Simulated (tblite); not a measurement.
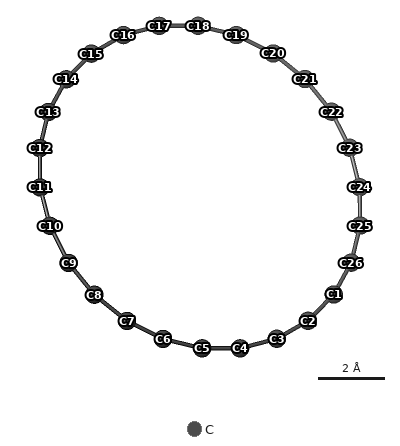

**Figure 1.** The structure as given in the input (ball-and-stick view, seen at a tilt; atoms are numbered from 1 in the order of the input). Bond lengths as drawn: C–C 1.26 to 1.29 Å.

**C$_{26}$: frequency calculation**

The run: frequency calculation of C$_{26}$ (cyclo[26]carbon), SMILES c1c#cc#cc#cc#cc#cc#cc#cc#cc#cc#cc#cc#cc#1. Method and program: GFN2-xTB harmonic vibrations, gas phase (tblite 0.8.0).

## Input file
```
{"job": {"kind": "ir", "xc": "GFN2-xTB", "basis": "xTB"}, "charge": 0, "multiplicity": 1}
C     -3.679746    -2.834161     1.661268
C     -3.875201    -1.709921     2.267904
C     -3.817647    -0.530997     2.705074
C     -3.507319     0.694115     2.974026
C     -2.974098     1.832236     3.042093
C     -2.227035     2.878587     2.912090
C     -1.343590     3.716966     2.594788
C     -0.330945     4.343802     2.094094
C      0.701557     4.690245     1.463041
C      1.746932     4.752331     0.706343
C      2.693410     4.529147    -0.092699
C      3.530912     4.013895    -0.930867
C      4.173775     3.270274    -1.717052
C      4.613220     2.296833    -2.444530
C      4.804214     1.202111    -3.035417
C      4.746311    -0.007330    -3.486623
C      4.441722    -1.200715    -3.746175
C      3.896881    -2.370139    -3.817745
C      3.167075    -3.387262    -3.688544
C      2.260847    -4.248958    -3.363180
C      1.274804    -4.858929    -2.873285
C      0.215090    -5.215113    -2.226108
C     -0.804192    -5.278188    -1.490424
C     -1.774775    -5.045580    -0.669821
C     -2.593826    -4.548215     0.146162
C     -3.251305    -3.781770     0.952352
```

The first line tells a small driver script what to run in tblite; the rest is the geometry in Å.

Launch command:
```bash
OMP_NUM_THREADS=1 python <driver script> task.json out
```

## Output
```
mode    cm-1     km/mol
  1      28.3      0.09
  2      28.7      0.01
  3      36.2      0.21
  4      36.3      0.05
  5      78.2      0.21
  6      78.3      0.02
  7      86.0      0.01
  8      86.0      0.18
  9     144.4      0.01
 10     144.4      0.01
 11     151.1      0.20
 12     151.2      0.06
 13     219.7      0.10
 14     219.8      0.21
 15     225.1      0.03
 16     225.2      0.01
 17     287.9      0.04
 18     287.9      0.05
 19     291.8      0.04
 20     291.9      0.27
 21     307.1      0.05
 22     308.2      0.04
 23     314.9      0.06
 24     316.5      0.09
 25     317.0      0.10
 26     322.8      3.57
 27     323.2      4.24
 28     330.2      0.34
 29     330.3      0.13
 30     333.3      0.00
 31     333.3      0.09
 32     347.7      0.06
 33     347.7      0.29
 34     347.9      0.14
 35     347.9      0.13
 36     353.7      0.02
 37     353.7      0.02
 38     358.2      0.02
 39     358.3      0.06
 40     362.1      0.07
 41     362.2      0.01
 42     364.5      0.03
 43     364.5      0.00
 44     367.5      0.02
 45     367.6      0.01
 46     371.1      0.04
 47     371.1      0.15
 48     464.3      8.82
 49     464.5      7.14
 50     607.3      0.23
 51     723.2      0.16
 52     723.3      0.04
 53     999.9      0.03
 54    1000.2      0.04
 55    1266.8      0.01
 56    1266.8      0.02
 57    1509.1      0.04
 58    1509.2      0.16
 59    1706.0      0.01
 60    1706.2      0.08
 61    1821.2      1.66
 62    1821.5      0.85
 63    1961.8      0.01
 64    1961.9      0.13
 65    2081.6      0.19
 66    2081.7      0.09
 67    2100.3      0.03
 68    2100.4      0.04
 69    2165.5      0.09
 70    2165.6      0.10
 71    2183.6      0.03
 72    2183.7      0.01
```

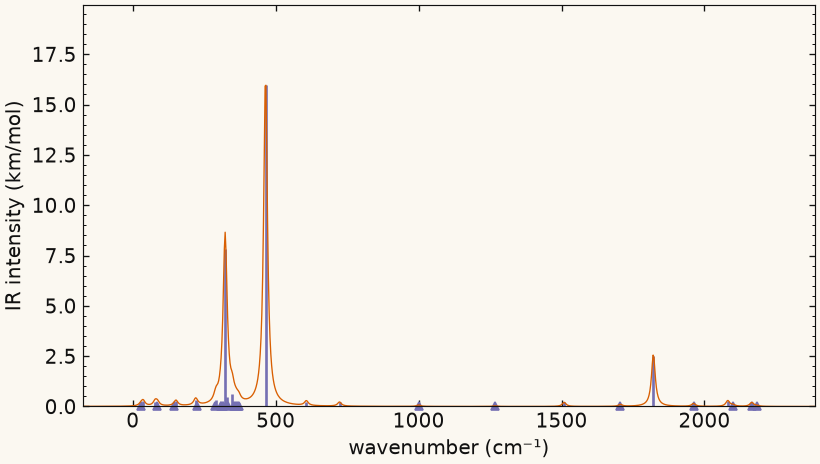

**Figure 2.** Harmonic infrared spectrum, unscaled: sticks (degenerate modes added up, dark ones marked on the axis) with a Lorentzian envelope of 16 cm⁻¹ full width, scaled to the tallest stick. 72 modes from 28 to 2184 cm⁻¹, none imaginary. The strongest line is at 464 cm⁻¹ (16.0 km/mol).

## Key numbers

- outcome: converged
- total energy: −1493.7937 eV
- zero-point energy: 72.8460 kcal/mol
- hardware: 1 CPU thread, shared host
- wall time: 2.8 s
- peak memory: 0.17 GiB

Hardware used: one thread of Arm Neoverse V1. The machine was shared with other jobs.
